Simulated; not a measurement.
**A family of molecules: the dipole moment**

One atom is swapped for its congeners: B(CH3)(SH)2; Al(CH3)(SH)2; In(CH3)(SH)2. The Ga member is missing. All are singlets with charge 0.

Shapes, held fixed at every level: PBE0-D4/def2-TZVP. Flexible molecules stand in one conformer, not always the lowest. Programs: an electronic-structure code. Values in D.

```csv
level,B(CH3)(SH)2,Al(CH3)(SH)2,In(CH3)(SH)2
PBE-D4/def2-TZVPP,1.01,2.57,2.32
r2SCAN-D4/def2-TZVPP,1.10,2.69,2.43
B3LYP-D4/def2-TZVPP,1.04,2.60,2.38
wB97M-V/def2-TZVPP,1.06,2.63,2.39
```

At wB97M-V/def2-TZVPP the dipole moment isn't monotonic: it is largest for Al and smallest for B (2.63 and 1.06 D). Every level shows the same order. For atoms past krypton def2 sets carry core potentials with scalar relativity.

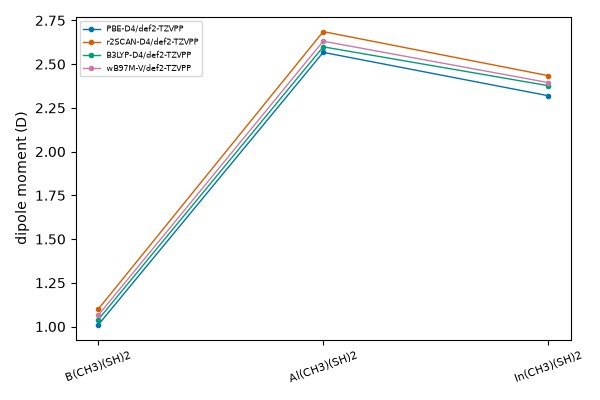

The trend along the series, level by level.

Timing: 12 timed runs behind this (inputs of 9 atoms) took 2.7 to 22 s of wall time each (median 6.3 s), on 2 to 4 threads of AMD EPYC 7R13 or Intel Xeon Platinum 8375C. The hosts were shared with other jobs. The program was a development build.
